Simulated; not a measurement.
# Run report: Si2H4F2 (charge +1), geometry relaxation

System: Si2H4F2, charge +1, multiplicity 2.
Method: HF/3-21G, UHF.

The geometry was optimised with HF/3-21G. Figures and captions count atoms from 1; the log counts them from 0 in places.

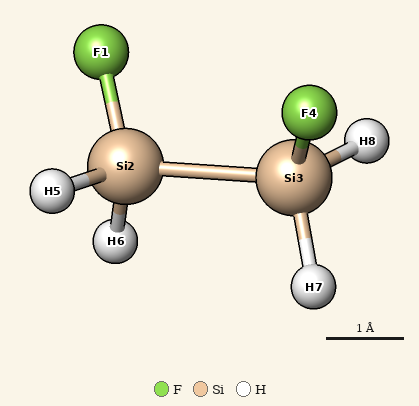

Figure 1. The structure as given in the input (ball-and-stick view, seen at a tilt; atoms are numbered from 1 in the order of the input). Bond lengths as drawn: F–Si 1.64 Å, H–Si 1.48 Å and Si–Si 2.34 Å.

Input
```yaml
crystal:
  periodic: [false, false, false]
  atoms:
    - {symbol: F, position_ang: [-1.977170, 1.223765, -0.262257]}
    - {symbol: Si, position_ang: [-0.359444, 1.123836, 0.002686]}
    - {symbol: Si, position_ang: [0.348330, -1.109349, 0.041071]}
    - {symbol: F, position_ang: [0.302553, -1.766909, -1.463169]}
    - {symbol: H, position_ang: [0.355403, 1.899857, -1.032939]}
    - {symbol: H, position_ang: [-0.054310, 1.686511, 1.337444]}
    - {symbol: H, position_ang: [1.748868, -1.100256, 0.520343]}
    - {symbol: H, position_ang: [-0.479230, -1.923155, 0.956821]}
basis:
  gaussian:
    orbitals: 3-21G.json
total_charge: 1
magnetization:
  spin_polarized: true
  initial_magnetization: 1
hamiltonian:
  xc: hf
relax: {}
```

Machine: 1 thread of Intel Xeon (Granite Rapids), 16 GiB of memory available, shared host.

Run as:
```bash
dft run molecule.yaml --threads 1 --pin off --max-ram 3480MiB --events-out events.jsonl --progress --plain --runs-dir runs
```

The program's output
```
The last accepted step is kept in runs//last_step.txt (removed where the run ends without a failure and the disk answers)
Functional definition: HF
  name "HF"
  exchange = exact_x
  correlation = 0
586 factors; integrals over basis functions are off by at most 2.7e-4 eV
mean field evaluation 1: about -21072.2346 eV, gradient 4.1e1 eV
mean field evaluation 2: about -21072.2385 eV, gradient 4.1e1 eV
mean field evaluation 4: about -21078.2468 eV, gradient 1.7e0 eV
mean field evaluation 8: about -21078.2945 eV, gradient 2.7e-3 eV
mean field evaluation 16: about -21074.6184 eV, gradient 2.7e0 eV
mean field -21078.29506047 eV, -774.6130560907 hartree, gradient 2.6e-5 eV, S^2 0.759197; 0 other end points of the search recorded, 0 dependent functions left out
the calculation of the forces begins
reference -21078.29506047 eV, -774.6130560907 hartree; 25, 24 occupied and 27, 28 virtual orbitals, 586 factors
relax step   1: F+E_penalty+E_count = -21078.29506047 eV  Δ(F+E_penalty+E_count) = +0.000e0 eV  max|allowed force component| = 4.873e0 eV/Å  Δτ_max = 0.0000 Å  (55 SCF iters, accepted)
these checks for a lower state are left out or cut short: starts, cluster_reference, orbital_swaps, neighbouring_geometries, increment
586 factors; integrals over basis functions are off by at most 2.8e-4 eV
mean field evaluation 32: about -21079.3686 eV, gradient 3.7e-2 eV
mean field -21079.36860046 eV, -774.6525079578 hartree, gradient 6.9e-5 eV, S^2 0.753188; 0 other end points of the search recorded, 0 dependent functions left out
[... from here on the field's lines of each further geometry are left out, up to the last ...]
relax step   2: F+E_penalty+E_count = -21079.36860046 eV  Δ(F+E_penalty+E_count) = -1.074e0 eV  max|allowed force component| = 1.680e0 eV/Å  Δτ_max = 0.1903 Å  (32 SCF iters, accepted)
relax step   3: F+E_penalty+E_count = -21079.63905032 eV  Δ(F+E_penalty+E_count) = -2.704e-1 eV  max|allowed force component| = 5.938e-1 eV/Å  Δτ_max = 0.2000 Å  (31 SCF iters, accepted)
relax step   4: F+E_penalty+E_count = -21079.66257926 eV  Δ(F+E_penalty+E_count) = -2.353e-2 eV  max|allowed force component| = 5.453e-1 eV/Å  Δτ_max = 0.1498 Å  (35 SCF iters, accepted)
relax step   5: F+E_penalty+E_count = -21079.68997423 eV  Δ(F+E_penalty+E_count) = -2.739e-2 eV  max|allowed force component| = 1.982e-1 eV/Å  Δτ_max = 0.0424 Å  (28 SCF iters, accepted)
relax step   6: F+E_penalty+E_count = -21079.69553761 eV  Δ(F+E_penalty+E_count) = -5.563e-3 eV  max|allowed force component| = 6.708e-2 eV/Å  Δτ_max = 0.0554 Å  (28 SCF iters, accepted)
relax step   7: F+E_penalty+E_count = -21079.69939512 eV  Δ(F+E_penalty+E_count) = -3.858e-3 eV  max|allowed force component| = 8.898e-2 eV/Å  Δτ_max = 0.0748 Å  (27 SCF iters, accepted)
relax step   8: F+E_penalty+E_count = -21079.69030256 eV  Δ(F+E_penalty+E_count) = +9.093e-3 eV  max|allowed force component| = 5.657e-1 eV/Å  Δτ_max = 0.1947 Å  (30 SCF iters, rejected (line search))
relax step   9: F+E_penalty+E_count = -21079.70336458 eV  Δ(F+E_penalty+E_count) = -3.969e-3 eV  max|allowed force component| = 1.434e-1 eV/Å  Δτ_max = 0.0831 Å  (32 SCF iters, accepted)
relax step  10: F+E_penalty+E_count = -21079.70508735 eV  Δ(F+E_penalty+E_count) = -1.723e-3 eV  max|allowed force component| = 2.409e-1 eV/Å  Δτ_max = 0.0979 Å  (35 SCF iters, accepted)
relax step  11: F+E_penalty+E_count = -21079.70868904 eV  Δ(F+E_penalty+E_count) = -3.602e-3 eV  max|allowed force component| = 1.142e-1 eV/Å  Δτ_max = 0.0956 Å  (34 SCF iters, accepted)
relax step  12: F+E_penalty+E_count = -21079.69910634 eV  Δ(F+E_penalty+E_count) = +9.583e-3 eV  max|allowed force component| = 4.524e-1 eV/Å  Δτ_max = 0.1976 Å  (31 SCF iters, rejected (line search))
relax step  13: F+E_penalty+E_count = -21079.71156395 eV  Δ(F+E_penalty+E_count) = -2.875e-3 eV  max|allowed force component| = 8.590e-2 eV/Å  Δτ_max = 0.0962 Å  (27 SCF iters, accepted)
relax step  14: F+E_penalty+E_count = -21079.71609837 eV  Δ(F+E_penalty+E_count) = -4.534e-3 eV  max|allowed force component| = 8.042e-2 eV/Å  Δτ_max = 0.0941 Å  (33 SCF iters, accepted)
relax step  15: F+E_penalty+E_count = -21079.71654088 eV  Δ(F+E_penalty+E_count) = -4.425e-4 eV  max|allowed force component| = 3.578e-2 eV/Å  Δτ_max = 0.0150 Å  (26 SCF iters, accepted)
relax step  16: F+E_penalty+E_count = -21079.71673941 eV  Δ(F+E_penalty+E_count) = -1.985e-4 eV  max|allowed force component| = 1.405e-2 eV/Å  Δτ_max = 0.0143 Å  (26 SCF iters, accepted)
relax step  17: F+E_penalty+E_count = -21079.71675905 eV  Δ(F+E_penalty+E_count) = -1.965e-5 eV  max|allowed force component| = 1.023e-2 eV/Å  Δτ_max = 0.0062 Å  (26 SCF iters, accepted)
the calculation of the forces begins
reference -21079.71676785 eV, -774.6653028732 hartree; 25, 24 occupied and 27, 28 virtual orbitals, 586 factors
relax step  18: F+E_penalty+E_count = -21079.71676785 eV  Δ(F+E_penalty+E_count) = -8.797e-6 eV  max|allowed force component| = 2.001e-3 eV/Å  Δτ_max = 0.0028 Å  (27 SCF iters, accepted)
```

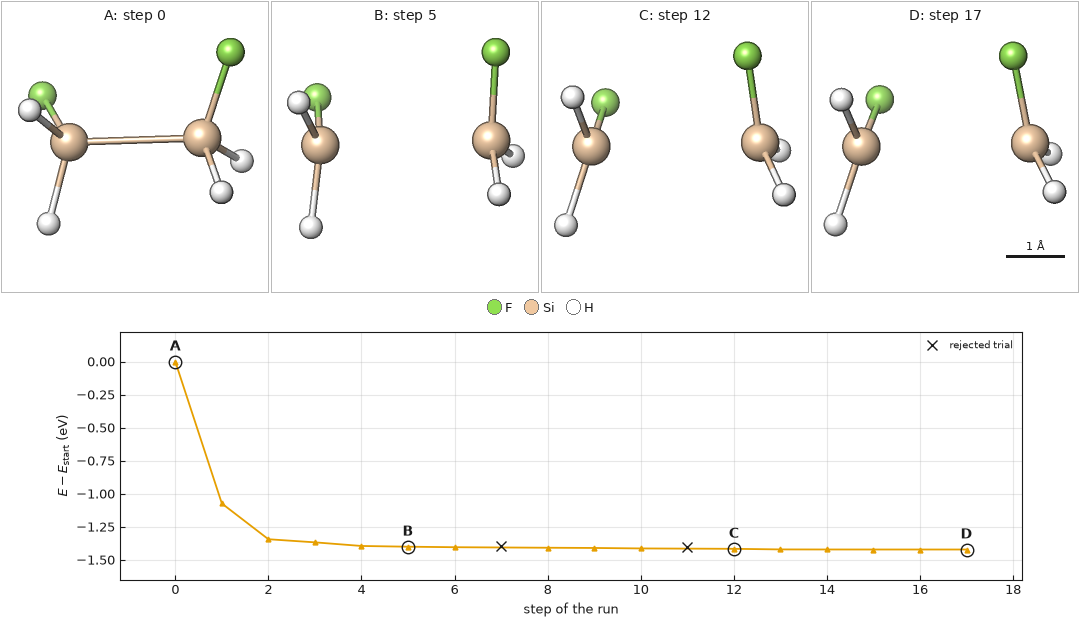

Figure 2. Frames of the relaxation (ball-and-stick view, seen at a tilt) above the curves, on which the letters mark them (the first geometry is step 0 here and step 1 in the log).

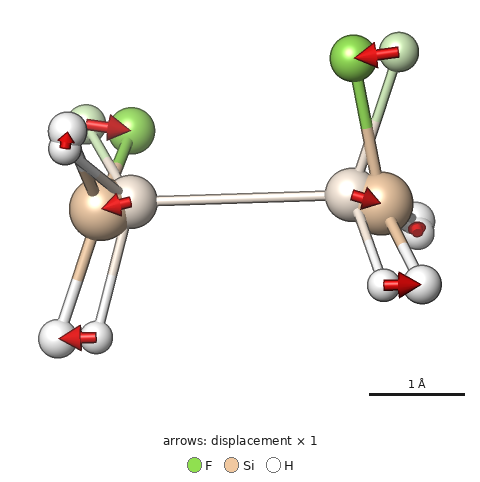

Figure 3. Start (faint) and end (solid) with the displacements as red arrows, at true length (ball-and-stick view, seen at a tilt). The two geometries are laid on each other by the best rigid fit. The largest moves after the best rigid fit, 0.48 Å, are those of F1 and F4. By element the largest moves are F 0.48 Å, H 0.41 Å, Si 0.33 Å. Among the contacts that change: Si2–Si3 2.343 → 2.964 Å, F1–Si2 1.642 → 1.617 Å, Si2–H5 1.478 → 1.456 Å. Among the angles that change: H5–Si2–H6 109.4° → 125.4°, F1–Si2–H5 109.3° → 115.0°, F1–Si2–H6 109.0° → 113.9°. Over 17 geometry steps the energy falls by 1.422 eV. The largest force component goes from 4.9 to 0.002 eV/Å. The line search rejected the trial steps at points 7, 11 (counted from 0) and went back. (Atoms are counted from 1 in the order of the input.)

```
586 factors; integrals over basis functions are off by at most 2.7e-4 eV
mean field -21079.71676785 eV, -774.6653028732 hartree, gradient 7.3e-5 eV, S^2 0.751777; 1 other end points of the search recorded, 0 dependent functions left out
the calculation of the forces begins
reference -21079.71676785 eV, -774.6653028732 hartree; 25, 24 occupied and 27, 28 virtual orbitals, 586 factors
Total energy: -21079.71676785 eV, -774.6653028732 hartree
Atom 0 at    -1.812765     0.781614    -0.176061 Å, force     0.000735     0.000128    -0.000289 eV/Å
Atom 1 at    -0.353929     1.450309     0.021326 Å, force    -0.001254    -0.002001     0.000191 eV/Å
Atom 2 at     0.462959    -1.395537     0.150214 Å, force    -0.000246     0.001380    -0.001836 eV/Å
Atom 3 at     0.234294    -1.292518    -1.447102 Å, force    -0.000307     0.000047     0.000779 eV/Å
Atom 4 at     0.317051     1.840130    -1.210386 Å, force     0.000263     0.000458    -0.000298 eV/Å
Atom 5 at    -0.164231     2.079627     1.321094 Å, force     0.000577     0.000634     0.000323 eV/Å
Atom 6 at     1.862767    -1.492014     0.540928 Å, force     0.000416    -0.000271     0.000738 eV/Å
Atom 7 at    -0.661146    -1.937312     0.899986 Å, force    -0.000184    -0.000374     0.000392 eV/Å
Dipole moment:     0.721730     0.241958     0.767584 e Å
```

Trajectory as extended XYZ (Å, eV, eV/Å), 13 of the 18 frames kept, from step=1 to step=18
```
8
Properties=species:S:1:pos:R:3:forces:R:3 step=1 energy=-21078.29506
F    -1.9772    1.2238   -0.2623    1.1306  -0.7429   0.1339
Si   -0.3594    1.1238    0.0027   -2.1509   4.6829  -0.0504
Si    0.3483   -1.1093    0.0411    1.5851  -4.8726  -0.5514
F     0.3026   -1.7669   -1.4632   -0.2177   1.0489   0.8369
H     0.3554    1.8999   -1.0329    0.2249  -0.8508  -0.3534
H    -0.0543    1.6865    1.3374    0.1074  -0.9265   0.2352
H     1.7489   -1.1003    0.5203   -0.0655   0.9406  -0.1907
H    -0.4792   -1.9232    0.9568   -0.6137   0.7205  -0.0602
8
Properties=species:S:1:pos:R:3:forces:R:3 step=2 energy=-21079.36860
F    -1.9620    1.0729   -0.2786    1.5144   0.0925   0.3377
Si   -0.3483    1.2580    0.0232   -1.3503   1.2878  -0.3694
Si    0.4067   -1.2203    0.0944    0.1812  -1.6797  -0.8741
F     0.2403   -1.6318   -1.4969    0.1835   0.4766   1.4680
H     0.4153    1.7747   -1.1632   -0.3434  -0.2973   0.6971
H    -0.0442    1.5553    1.4591   -0.1138  -0.1069  -0.6975
H     1.8239   -0.9405    0.4892   -0.6809  -0.1595  -0.1477
H    -0.6466   -1.8340    0.9727    0.6093   0.3864  -0.4143
8
Properties=species:S:1:pos:R:3:forces:R:3 step=4 energy=-21079.66258
F    -1.9758    1.1895   -0.2602    0.0254  -0.1646   0.0116
Si   -0.4076    1.4224    0.0241   -0.2018   0.5341  -0.0140
Si    0.4631   -1.3856    0.0905    0.1682  -0.5453  -0.0217
F     0.2941   -1.7350   -1.4728   -0.0410   0.1593  -0.0281
H     0.3335    1.9299   -1.1251    0.0906  -0.1474  -0.0211
H    -0.1216    1.8085    1.4028    0.0770  -0.1558   0.0109
H     1.8546   -1.2093    0.4958   -0.0445   0.1667   0.0236
H    -0.5552   -1.9860    0.9448   -0.0739   0.1530   0.0389
8
Properties=species:S:1:pos:R:3:forces:R:3 step=5 energy=-21079.68997
F    -1.9760    1.1681   -0.2609    0.1982   0.0194   0.0479
Si   -0.4128    1.4643    0.0192   -0.1670  -0.0452  -0.0252
Si    0.4715   -1.4264    0.0988   -0.0193  -0.0173  -0.1729
F     0.2871   -1.7160   -1.4797    0.0297   0.0570   0.1945
H     0.3395    1.9336   -1.1421   -0.0242  -0.0321   0.0706
H    -0.1090    1.7916    1.4107   -0.0009   0.0090  -0.0837
H     1.8556   -1.1879    0.5025   -0.0766  -0.0349   0.0014
H    -0.5709   -1.9929    0.9515    0.0600   0.0441  -0.0325
8
Properties=species:S:1:pos:R:3:forces:R:3 step=7 energy=-21079.69939
F    -1.9727    1.1008   -0.1501   -0.0484  -0.0258  -0.0138
Si   -0.4106    1.4511    0.0187    0.0883   0.0161   0.0188
Si    0.4668   -1.4141    0.0967    0.0131   0.0178   0.0890
F     0.3717   -1.6193   -1.4971   -0.0155   0.0043  -0.0542
H     0.2700    1.8759   -1.1979   -0.0215  -0.0070  -0.0175
H    -0.0311    1.8614    1.3647   -0.0099   0.0075   0.0074
H     1.8245   -1.2420    0.5981    0.0103  -0.0074  -0.0070
H    -0.6336   -1.9796    0.8669   -0.0163  -0.0057  -0.0227
8
Properties=species:S:1:pos:R:3:forces:R:3 step=8 energy=-21079.69030 accepted=F
F    -1.9500    0.9794    0.0005    0.5392   0.1713  -0.0003
Si   -0.3943    1.4528    0.0121   -0.2754  -0.0140  -0.0074
Si    0.4594   -1.4127    0.1126    0.0186  -0.0720  -0.2656
F     0.4757   -1.4554   -1.5129   -0.0077   0.0069   0.5657
H     0.1587    1.8327   -1.2940   -0.1284  -0.0805   0.1954
H     0.0744    1.9884    1.2969   -0.1305  -0.0921  -0.1874
H     1.7866   -1.3463    0.7380   -0.1910  -0.0157  -0.1546
H    -0.7255   -2.0045    0.7468    0.1751   0.0961  -0.1457
8
Properties=species:S:1:pos:R:3:forces:R:3 step=9 energy=-21079.70337
F    -1.9459    1.0296   -0.1167   -0.0563  -0.0314  -0.0043
Si   -0.3976    1.4529    0.0157    0.1265   0.0733   0.0181
Si    0.4631   -1.4127    0.1096    0.0253  -0.0224   0.1434
F     0.3791   -1.5366   -1.4940   -0.0073   0.0100  -0.0634
H     0.2400    1.8719   -1.2298   -0.0363  -0.0410   0.0551
H    -0.0141    1.9213    1.3453   -0.0317  -0.0216  -0.0644
H     1.8221   -1.2970    0.6332   -0.0641  -0.0106  -0.0374
H    -0.6617   -1.9951    0.8369    0.0440   0.0436  -0.0470
8
Properties=species:S:1:pos:R:3:forces:R:3 step=11 energy=-21079.70869
F    -1.8708    0.8599   -0.0974    0.0961   0.0721   0.0119
Si   -0.3692    1.4523    0.0124    0.0092  -0.0869   0.0292
Si    0.4567   -1.4048    0.1363    0.0007   0.0902  -0.0187
F     0.3385   -1.3553   -1.4766    0.0224  -0.0323   0.1142
H     0.2347    1.8405   -1.2586   -0.0424  -0.0004   0.0717
H    -0.0345    2.0171    1.3183   -0.0717   0.0016  -0.1002
H     1.8274   -1.3979    0.6440   -0.0867  -0.0548  -0.0683
H    -0.6978   -1.9775    0.8216    0.0724   0.0104  -0.0397
8
Properties=species:S:1:pos:R:3:forces:R:3 step=12 energy=-21079.69911 accepted=F
F    -1.7716    0.6965   -0.1476    0.3671   0.1973   0.0967
Si   -0.3310    1.4403    0.0193   -0.4524   0.0865   0.1656
Si    0.4555   -1.3803    0.1688    0.2320  -0.1604  -0.4001
F     0.2314   -1.1946   -1.4349    0.1108  -0.0371   0.4115
H     0.2878    1.8329   -1.2349    0.0819  -0.0182  -0.0398
H    -0.1638    2.1468    1.2971   -0.0347  -0.1907  -0.2102
H     1.8600   -1.5600    0.5625   -0.2525   0.0944  -0.0953
H    -0.6834   -1.9473    0.8697   -0.0521   0.0282   0.0715
8
Properties=species:S:1:pos:R:3:forces:R:3 step=14 energy=-21079.71610
F    -1.8174    0.7800   -0.1445    0.0656   0.0236   0.0035
Si   -0.3536    1.4509    0.0203   -0.0804  -0.0074   0.0443
Si    0.4621   -1.3963    0.1507    0.0485  -0.0034  -0.0782
F     0.2642   -1.2824   -1.4518    0.0032  -0.0004   0.0697
H     0.2894    1.8343   -1.2268    0.0208   0.0036  -0.0213
H    -0.1399    2.0919    1.3124   -0.0040  -0.0218  -0.0278
H     1.8556   -1.4986    0.5679   -0.0324   0.0096  -0.0109
H    -0.6755   -1.9455    0.8718   -0.0214  -0.0038   0.0207
8
Properties=species:S:1:pos:R:3:forces:R:3 step=15 energy=-21079.71654
F    -1.8117    0.7742   -0.1571    0.0234   0.0131   0.0005
Si   -0.3528    1.4504    0.0206   -0.0345  -0.0106   0.0298
Si    0.4622   -1.3955    0.1513    0.0288   0.0088  -0.0358
F     0.2499   -1.2795   -1.4483    0.0018  -0.0047   0.0263
H     0.3017    1.8346   -1.2206    0.0127   0.0076  -0.0137
H    -0.1521    2.0888    1.3152   -0.0027  -0.0076  -0.0163
H     1.8586   -1.4985    0.5553   -0.0175   0.0009  -0.0052
H    -0.6708   -1.9401    0.8836   -0.0121  -0.0074   0.0144
8
Properties=species:S:1:pos:R:3:forces:R:3 step=17 energy=-21079.71676
F    -1.8114    0.7792   -0.1761    0.0060   0.0038   0.0007
Si   -0.3534    1.4504    0.0215   -0.0076  -0.0098  -0.0081
Si    0.4631   -1.3955    0.1507   -0.0098   0.0041  -0.0102
F     0.2334   -1.2899   -1.4465    0.0012  -0.0015   0.0067
H     0.3176    1.8395   -1.2106   -0.0005   0.0014   0.0030
H    -0.1657    2.0807    1.3208    0.0021   0.0043   0.0046
H     1.8630   -1.4936    0.5399    0.0054  -0.0018   0.0033
H    -0.6615   -1.9366    0.9003    0.0033  -0.0005  -0.0001
8
Properties=species:S:1:pos:R:3:forces:R:3 step=18 energy=-21079.71677
F    -1.8128    0.7816   -0.1761    0.0007   0.0001  -0.0003
Si   -0.3539    1.4503    0.0213   -0.0013  -0.0020   0.0002
Si    0.4630   -1.3955    0.1502   -0.0002   0.0014  -0.0018
F     0.2343   -1.2925   -1.4471   -0.0003   0.0000   0.0008
H     0.3171    1.8401   -1.2104    0.0003   0.0005  -0.0003
H    -0.1642    2.0796    1.3211    0.0006   0.0006   0.0003
H     1.8628   -1.4920    0.5409    0.0004  -0.0003   0.0007
H    -0.6611   -1.9373    0.9000   -0.0002  -0.0004   0.0004
```

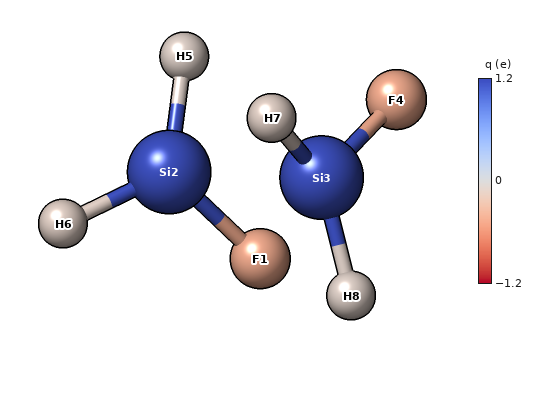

Figure 4. Mulliken charges, as the colour of each atom (ball-and-stick view, seen at a tilt; atoms are numbered from 1 in the order of the input; Mulliken charges depend strongly on the basis). By element: F −0.46, Si +1.16 and H −0.11 to −0.09 e.

Summary

- outcome: converged
- total energy: −774.665303 hartree
- basis functions: 52
- largest force: 0.002 eV/Å
- ⟨S²⟩: 0.752
- SCF solution under orbital rotations: stable
- wall time: 8.4 s
- peak memory: 0.14 GiB
